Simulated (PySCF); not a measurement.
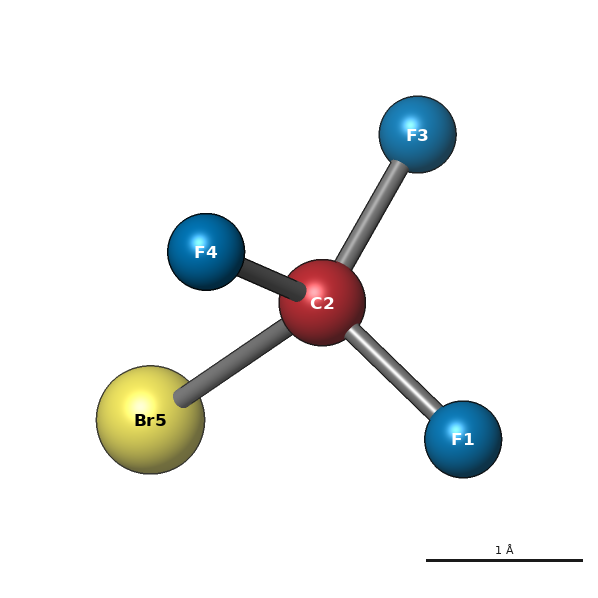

Orthographic view with a scale bar. The geometry was computed by an optimisation with PBE0-D3(BJ)/def2-SVP. No frequency run is at hand to confirm it as a minimum.

Reconstruct the coordinates (Å) as seen: x to the right, y up, z towards the viewer, origin at the mean of the atomic positions.

```xyz
5
CBrF3
F    0.97  -0.83   0.47
C    0.07   0.05   0.08
F    0.68   1.12  -0.36
F   -0.68   0.37   1.12
Br  -1.04  -0.71  -1.31
```

Time and hardware: the PBE0-D3(BJ)/def2-SVP geometry optimisation behind this took 13 s (wall time) on one thread of Arm Neoverse V2. Shared host.
